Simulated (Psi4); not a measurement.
Single-point calculation, with input and output: Cu₂

- system: Cu₂, SMILES [Cu][Cu]
- method: r2SCAN/cc-pVTZ, RKS (Psi4 1.11)

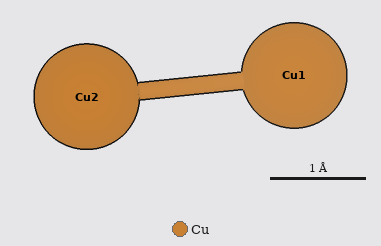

The structure (ball-and-stick view, seen at a tilt; atoms are numbered from 1 in the order of the input). Sticks mark near contacts.

**Input (job.py)**
```python
import psi4

psi4.set_memory('1600 MB')
psi4.set_num_threads(1)
psi4.set_output_file('psi4.out', False)

molecule = psi4.geometry("""
Cu     0.000000     0.000000     0.000000
Cu     0.000000     0.000000     2.219700
symmetry c1
""")

psi4.set_options(dict(basis='cc-pVTZ', reference='rks', scf_type='df', guess='sapgau'))

energy_value = psi4.energy("r2scan")
print('E =', round(energy_value, 9))
```

Run as:
```bash
python job.py
```

**Output**
```
Psi4 1.11 release

   => Loading Basis Set <=

    Name: CC-PVTZ
    Role: ORBITAL
    Keyword: BASIS

         ---------------------------------------------------------
                                   SCF
                              RKS Reference
                        1 Threads,   1525 MiB Core
         ---------------------------------------------------------

  ==> Geometry <==

    Molecular point group: c1
    Full point group: D_inf_h

    Geometry (in Angstrom), charge = 0, multiplicity = 1:

       Center              X                  Y                   Z               Mass
    ------------   -----------------  -----------------  -----------------  -----------------
         CU           0.000000000000     0.000000000000    -1.109850000000    62.929597720000
         CU           0.000000000000     0.000000000000     1.109850000000    62.929597720000

  Running in c1 symmetry.

  Rotational constants: A = ************  B =      0.10874  C =      0.10874 [cm^-1]
  Rotational constants: A = ************  B =   3259.89548  C =   3259.89548 [MHz]
  Nuclear repulsion =  200.494676836270656

  Charge       = 0
  Multiplicity = 1
  Electrons    = 58
  Nalpha       = 29
  Nbeta        = 29

  ==> Algorithm <==

  SCF Algorithm Type is DF.
  DIIS enabled.
  MOM disabled.
  Fractional occupation disabled.
  Guess Type is SAPGAU.
  Energy threshold   = 1.00e-06
  Density threshold  = 1.00e-06
  Integral threshold = 1.00e-12

  ==> Primary Basis <==

  Basis Set: CC-PVTZ
    Blend: CC-PVTZ
    Number of shells: 40
    Number of basis functions: 136
    Number of Cartesian functions: 168
    Spherical Harmonics?: true
    Max angular momentum: 4

  ==> DFT Potential <==

   => LibXC <=

    Version 7.1.2

   => Composite Functional: R2SCAN <=

    r2SCAN Meta-GGA XC Functional  (0.1021/acs.jpclett.0c02405)

    Deriv               =              1
    GGA                 =           TRUE
    Meta                =           TRUE

    Exchange Hybrid     =          FALSE
    MP2 Hybrid          =          FALSE

   => Exchange Functionals <=

    1.0000   XC_MGGA_X_R2SCAN

   => Correlation Functionals <=

    1.0000   XC_MGGA_C_R2SCAN

   => LibXC Density Thresholds  <==

    XC_MGGA_C_R2SCAN:  1.00E-15
    XC_MGGA_X_R2SCAN:  1.00E-11

   => Molecular Quadrature <=

    Radial Scheme          =       TREUTLER
    Pruning Scheme         =           NONE
    Nuclear Scheme         =       TREUTLER

    Blocking Scheme        =         OCTREE
    BS radius alpha        =              1
    Pruning alpha          =              1
    Radial Points          =             75
    Spherical Points       =            302
    Total Points           =          42978
    Total Blocks           =            426
    Max Points             =            252
    Max Functions          =            136
    Weights Tolerance      =       1.00E-15

   => Loading Basis Set <=

    Name: (CC-PVTZ AUX)
    Role: JKFIT
    Keyword: DF_BASIS_SCF

   => Loading Basis Set <=

    Name: SAP_HELFEM_LARGE
    Role: ORBITAL
    Keyword: SAPGAU_BASIS

  ==> Integral Setup <==

  DFHelper Memory: AOs need 0.079 GiB; user supplied 0.779 GiB.
  SCF_SUBTYPE=INCORE selected. In-core MEM_DF algorithm will be used.
  Using in-core AOs.

  ==> MemDFJK: Density-Fitted J/K Matrices <==

    J tasked:                   Yes
    K tasked:                    No
    wK tasked:                   No
    Memory [MiB]:               798
    Algorithm:                 Core
    Schwarz Cutoff:           1E-12
    Mask sparsity (%):       1.7842
    Fitting Condition:        1E-10

   => Auxiliary Basis Set <=

  Basis Set: (CC-PVTZ AUX)
    Blend: DEF2-UNIVERSAL-JKFIT
    Number of shells: 116
    Number of basis functions: 528
    Number of Cartesian functions: 754
    Spherical Harmonics?: true
    Max angular momentum: 6

  Cached 100.0% of DFT collocation blocks in 0.338 [GiB].

  Minimum eigenvalue in the overlap matrix is 2.7969170717E-04.
  Reciprocal condition number of the overlap matrix is 4.9705835632E-05.
    Using symmetric orthogonalization.

  ==> Pre-Iterations <==

   -------------------------------------------------------
    Irrep   Nso     Nmo     Nalpha   Nbeta   Ndocc  Nsocc
   -------------------------------------------------------
     A        136     136      29      29      29       0
   -------------------------------------------------------
    Total     136     136      29      29      29       0
   -------------------------------------------------------

  ==> Iterations <==

                           Total Energy        Delta E     RMS |[F,P]|

   @DF-RKS iter   1: -3279.95524403364561   -3.27996e+03   1.81562e-02 ADIIS/DIIS
   @DF-RKS iter   2: -3276.58772237679659    3.36752e+00   4.24312e-02 ADIIS/DIIS
   @DF-RKS iter   3: -3280.75745671457707   -4.16973e+00   9.88494e-03 ADIIS/DIIS
   @DF-RKS iter   4: -3281.08737208691855   -3.29915e-01   7.45277e-04 ADIIS/DIIS
   @DF-RKS iter   5: -3281.08905443845515   -1.68235e-03   1.53178e-04 ADIIS/DIIS
   @DF-RKS iter   6: -3281.08913181383014   -7.73754e-05   3.64144e-05 DIIS
   @DF-RKS iter   7: -3281.08913964377552   -7.82995e-06   5.79889e-06 DIIS
   @DF-RKS iter   8: -3281.08913983405864   -1.90283e-07   1.92476e-06 DIIS
   @DF-RKS iter   9: -3281.08913985047457   -1.64159e-08   8.96410e-07 DIIS
  Energy and wave function converged.

  ==> Post-Iterations <==

   Electrons on quadrature grid:
      Ntotal   =   57.9999900958 ; deviation = -9.904e-06

    Orbital Energies [Eh]
    ---------------------

    Doubly Occupied:

       1A   -322.430219     2A   -322.430219     3A    -38.595417
       4A    -38.595413     5A    -33.773163     6A    -33.773162
       7A    -33.772014     8A    -33.772014     9A    -33.772013
      10A    -33.772013    11A     -4.211696    12A     -4.211016
      13A     -2.696675    14A     -2.691414    15A     -2.689034
      16A     -2.689034    17A     -2.688513    18A     -2.688513
      19A     -0.232620    20A     -0.208364    21A     -0.208364
      22A     -0.188618    23A     -0.188607    24A     -0.185287
      25A     -0.180168    26A     -0.180157    27A     -0.173102
      28A     -0.173102    29A     -0.171416

    Virtual:

      30A     -0.097006    31A     -0.029635    32A     -0.029635
      33A     -0.002530    34A      0.051072    35A      0.051072
      36A      0.090154    37A      0.101819    38A      0.134668
      39A      0.174135    40A      0.178370    41A      0.178370
      42A      0.238226    43A      0.238226    44A      0.394247
      45A      0.394248    46A      0.395935    47A      0.444123
      48A      0.444123    49A      0.513705    50A      0.513706
      51A      0.516322    52A      0.592818    53A      0.655699
      54A      0.676130    55A      0.676130    56A      0.932605
      57A      0.953669    58A      0.953669    59A      0.995641
      60A      0.995641    61A      1.003289    62A      1.122419
      63A      1.967050    64A      2.043201    65A      2.043240
      66A      2.050337    67A      2.050337    68A      2.091191
      69A      2.091229    70A      2.178976    71A      2.178976
      72A      2.468241    73A      3.577990    74A      3.601348
      75A      3.601348    76A      3.624558    77A      3.624568
      78A      3.626911    79A      3.630589    80A      3.630589
      81A      3.630920    82A      3.630920    83A      3.631530
      84A      3.631540    85A      3.678026    86A      3.678026
      87A      3.691714    88A      3.882740    89A      4.223805
      90A      4.223805    91A      4.303160    92A      4.303160
      93A      4.308766    94A      4.704562    95A      7.805959
      96A      7.822521    97A      7.822521    98A      7.843796
      99A      7.843878   100A      7.896082   101A      7.896166
     102A      8.027031   103A      8.027031   104A      8.473905
     105A     13.672065   106A     13.672065   107A     13.678837
     108A     13.679078   109A     13.681539   110A     13.681779
     111A     13.682178   112A     13.682178   113A     13.682294
     114A     13.682294   115A     13.687869   116A     13.701731
     117A     13.701731   118A     13.780020   119A     13.992607
     120A     13.992607   121A     13.992697   122A     13.992697
     123A     13.993690   124A     13.993699   125A     13.993897
     126A     13.995020   127A     13.995029   128A     13.995121
     129A     13.996863   130A     13.996863   131A     13.996864
     132A     13.996864   133A     13.999744   134A     13.999744
     135A     13.999968   136A     13.999968

    Final Occupation by Irrep:
              A
    DOCC [    29 ]
    NA   [    29 ]
    NB   [    29 ]

  @DF-RKS Final Energy: -3281.08913985047457

   => Energetics <=

    Nuclear Repulsion Energy =            200.4946768362706564
    One-Electron Energy =               -4977.2091561389242997
    Two-Electron Energy =                1630.0035368060625842
    DFT Exchange-Correlation Energy =    -134.3781973538836780
    Empirical Dispersion Energy =           0.0000000000000000
    VV10 Nonlocal Energy =                  0.0000000000000000
    Total Energy =                      -3281.0891398504745666

Computation Completed

Properties will be evaluated at   0.000000,   0.000000,   0.000000 [a0]

Properties computed using the SCF density matrix

 Multipole Moments:

 ------------------------------------------------------------------------------------
     Multipole            Electronic (a.u.)      Nuclear  (a.u.)        Total (a.u.)
 ------------------------------------------------------------------------------------

 L = 1.  Multiply by 2.5417464519 to convert [e a0] to [Debye]
 Dipole X            :         -0.0000000            0.0000000           -0.0000000
 Dipole Y            :          0.0000000            0.0000000            0.0000000
 Dipole Z            :          0.0000003            0.0000000            0.0000003
 Magnitude           :                                                    0.0000003

 ------------------------------------------------------------------------------------

	total time  =         58 seconds =       0.97 minutes
```

**Standard output**
```
E = -3281.08913985
```

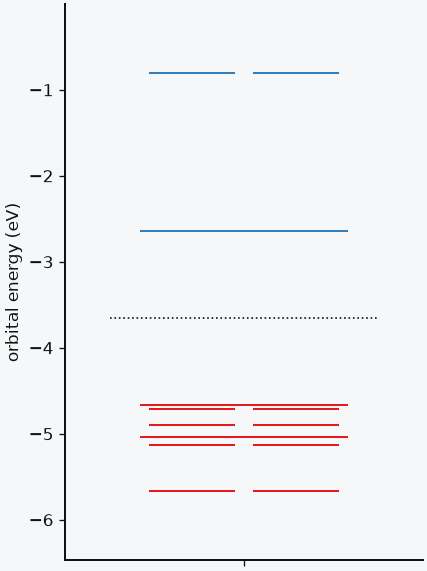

Orbital energies near the frontier; the dotted line parts filled from empty levels, and levels within 0.02 eV of each other stand side by side. Highest filled −4.66 eV, lowest empty −2.64 eV, 2.02 eV apart.

**Results in brief**

```tsv
quantity	value
outcome	converged
total energy	−3281.089140 hartree
basis functions	136
HOMO	−4.66 eV
LUMO	−2.64 eV
dipole moment	0.00 D
hardware	1 thread of Intel Xeon @ 2.50GHz (Skylake/Cascade Lake), 64 GiB of memory available, shared host
wall time	60 s
peak memory	0.87 GiB
```
